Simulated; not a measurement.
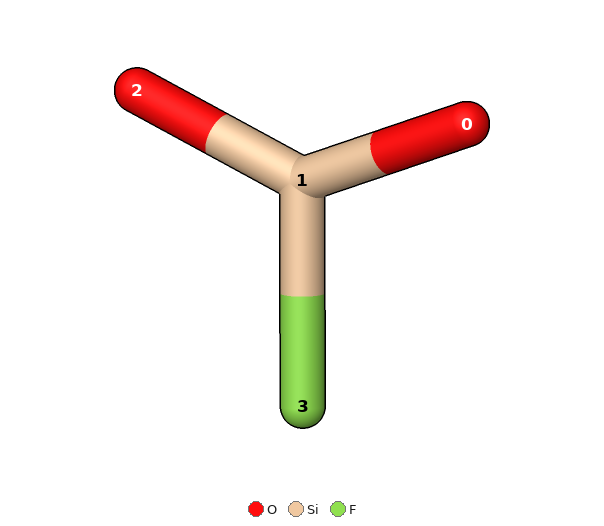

The picture shows the input geometry. Atoms are numbered from 0, in the order of the input.

Input file:

```yaml
crystal:
  periodic: [false, false, false]
  atoms:
    - {symbol: O, position_ang: [0.863700, 0.703900, 1.122150]}
    - {symbol: Si, position_ang: [0.073990, -0.090780, 0.090100]}
    - {symbol: O, position_ang: [-0.183020, -1.546690, -0.277120]}
    - {symbol: F, position_ang: [-0.754680, 0.933580, -0.935140]}
basis:
  gaussian: {orbitals: def2-SVP}
total_charge: -1
hamiltonian: {xc: hf}
md: {n_steps: 60, timestep: 0.75, temperature: 300, ensemble: nve, seed: 827, initial_velocities: maxwell_boltzmann}
```

It was started with:

```sh
dft run in.yaml --threads 2 --pin off --events-out ev --progress --plain --max-ram 3481MiB
```

What the program printed (its end):

```
mean field -14637.71121323 eV, -537.9259652891 hartree, gradient 1.8e-5 eV, S^2 0.000000; 0 other end points of the search recorded, 0 dependent functions left out
the calculation of the forces begins
reference -14637.71121323 eV, -537.9259652891 hartree; 20, 20 occupied and 40, 40 virtual orbitals, 583 factors
md step    57: t =    42.75 fs  T =   206.0 K  F+E_penalty+E_count = -14637.71121323 eV  E_kin = 0.053253 eV  conserved = -14637.65795994 eV  (27 SCF iters)
these checks for a lower state are left out or cut short: starts, cluster_reference, orbital_swaps, neighbouring_geometries, increment
583 factors; integrals over basis functions are off by at most 2.9e-4 eV
mean field -14637.71032358 eV, -537.9259325950 hartree, gradient 1.8e-5 eV, S^2 0.000000; 0 other end points of the search recorded, 0 dependent functions left out
the calculation of the forces begins
reference -14637.71032358 eV, -537.9259325950 hartree; 20, 20 occupied and 40, 40 virtual orbitals, 583 factors
md step    58: t =    43.50 fs  T =   202.5 K  F+E_penalty+E_count = -14637.71032358 eV  E_kin = 0.052346 eV  conserved = -14637.65797746 eV  (27 SCF iters)
these checks for a lower state are left out or cut short: starts, cluster_reference, orbital_swaps, neighbouring_geometries, increment
583 factors; integrals over basis functions are off by at most 2.9e-4 eV
mean field -14637.70934971 eV, -537.9258968062 hartree, gradient 1.8e-5 eV, S^2 0.000000; 0 other end points of the search recorded, 0 dependent functions left out
the calculation of the forces begins
reference -14637.70934971 eV, -537.9258968062 hartree; 20, 20 occupied and 40, 40 virtual orbitals, 583 factors
md step    59: t =    44.25 fs  T =   198.7 K  F+E_penalty+E_count = -14637.70934971 eV  E_kin = 0.051358 eV  conserved = -14637.65799196 eV  (27 SCF iters)
these checks for a lower state are left out or cut short: starts, cluster_reference, orbital_swaps, neighbouring_geometries, increment
583 factors; integrals over basis functions are off by at most 2.9e-4 eV
mean field -14637.70805419 eV, -537.9258491967 hartree, gradient 1.9e-5 eV, S^2 0.000000; 0 other end points of the search recorded, 0 dependent functions left out
the calculation of the forces begins
reference -14637.70805419 eV, -537.9258491967 hartree; 20, 20 occupied and 40, 40 virtual orbitals, 583 factors
583 factors; integrals over basis functions are off by at most 2.9e-4 eV
mean field -14637.70805419 eV, -537.9258491967 hartree, gradient 1.9e-5 eV, S^2 0.000000; 1 other end points of the search recorded, 0 dependent functions left out
the calculation of the forces begins
reference -14637.70805419 eV, -537.9258491967 hartree; 20, 20 occupied and 40, 40 virtual orbitals, 583 factors
md step    60: t =    45.00 fs  T =   193.6 K  F+E_penalty+E_count = -14637.70805419 eV  E_kin = 0.050054 eV  conserved = -14637.65800061 eV  (34 SCF iters)
Total energy: -14637.70805419 eV, -537.9258491967 hartree
Atom 0 at     0.872828     0.688588     1.130607 Å, force    -0.586382    -0.398438    -0.734543 eV/Å
Atom 1 at     0.062413    -0.088915     0.079457 Å, force     0.086086     0.905706     0.071674 eV/Å
Atom 2 at    -0.163052    -1.560484    -0.254648 Å, force    -0.111860     0.421698    -0.107840 eV/Å
Atom 3 at    -0.762070     0.955334    -0.945453 Å, force     0.612156    -0.928966     0.770710 eV/Å
Dipole moment:    -0.232514     0.251016    -0.282298 e Å
```

The calculation finished and met its thresholds.

The run behind this (4 atoms in its input) needed 60 s on 2 threads of Intel Xeon at 2.5 GHz. The host was shared with other jobs. The program was a development build.
